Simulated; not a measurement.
# SiPb2 (model cell, started as antifluorite): vibrational entropy S against temperature, fitted and tested on a withheld row

System: SiPb2 (model cell, started as antifluorite), 1 Si and 2 Pb in the cell, space group Fm-3m. Cell as run: a = 4.941, b = 4.941, c = 4.941 Å, angles 60.0, 60.0, 60.0°, 3 atoms. From the study “Lattice dynamics of SiPb2 (model cell, started as antifluorite)”.

Method: DFT PBEsol, scalar-relativistic, plane waves, PAW. Settings shared by all rows: cutoff 420 eV, 12×12×12 k-mesh, 4×4×4 q-mesh, Methfessel-Paxton occupations, smearing width 0.15 eV. The program's warnings: phonon interpolation lacks quadrupole term. Spin-orbit coupling is left out, which can matter for the heavy elements here. The starting cell was built on a prototype and not taken from a measurement, so the phase need not exist. These are harmonic frequencies at zero temperature: anharmonic shifts, linewidths and thermal expansion are left out.

Harmonic thermodynamic functions per atom, from the density of states. Interpolated from a 4×4×4 q mesh.

Computed values, one withheld:

```
temperature (K)  vibrational entropy S (J/mol-atom/K)
              0                                  0.00
             50                                 13.72
            100                                 26.51
            200                                 42.24
            300                                 52.03
            400                                 59.09
            500                                 64.60
            600                                     ?
            700                                 72.95
            800                                 76.26
            900                                 79.19
           1000                                 81.82
```

Q: What vibrational entropy S should the row at temperature = 600 K hold? Fit a suitable law to the other rows.

**Law.** At high temperature the harmonic entropy is S = 3R [ln(T/θ₀) + 1] + b/T², with kθ₀ the geometric mean of ħω, so S − 3R ln T is a straight line in 1/T² (3R = 24.943 J/(mol K), T in K). Only rows from 300 K up are used. In symbols, S − 3R ln T = c0 + c1 (10⁴/T²), with vibrational entropy S in J/mol-atom/K.

**Fit.** Least squares on 7 rows: the means are 0.0388556 for 10⁴/T² and -90.4162 for S − 3R ln T; the sums about the means are Sxx = 0.00819644 and Sxy = 0.0198933. So c1 = Sxy/Sxx = 2.4271 and c0 = -90.4162 − c1 × 0.0388556 = -90.5105.

```
temperature (K)    10⁴/T²  S − 3R ln T  computed     fit  computed − fit
            300   0.11111     -90.2417     52.03  52.031          -0.001
            400    0.0625     -90.3575     59.09  59.089           0.001
            500      0.04     -90.4135     64.60  64.600           0.000
            700  0.020408     -90.4562     72.95  72.945           0.005
            800  0.015625     -90.4769     76.26  76.264          -0.004
            900  0.012346     -90.4849     79.19  79.194          -0.004
           1000      0.01     -90.4829     81.82  81.817           0.003
```

The intercept is 3R (1 − ln θ₀), so θ₀ = exp(1 − c0/3R) = 102 K, or 71.2 cm⁻¹.

**Prediction.** At temperature = 600 K, 10⁴/T² = 0.027778, the fit gives S − 3R ln T = -90.4431, so the law predicts 69.118 J/mol-atom/K. The computed value is 69.12 J/mol-atom/K, within one unit of its last digit of the prediction. The row lies between fitted rows, so this is an interpolation.

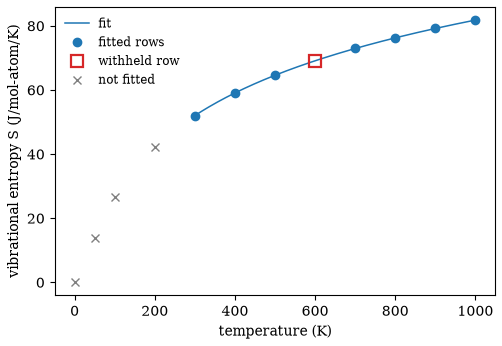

The rows, the fitted law and the withheld row.

Cost of the run (DFPT phonons, PBEsol, SiPb2, 3 atoms, k-mesh 12×12×12, cutoff 420 eV, q-mesh 4×4×4): 20 min of wall time on 4 threads of Arm Neoverse V1, shared host.

[Logs are printed without paths, hosts, clocks, repeated set-up lines and the standing remarks that a program may print on its own settings, such as how far it seeks lower states.]

[Hosts, paths, dates, database ids (printed as entryN), source tags and the programs' standing remarks are cut or masked in the printed files.]
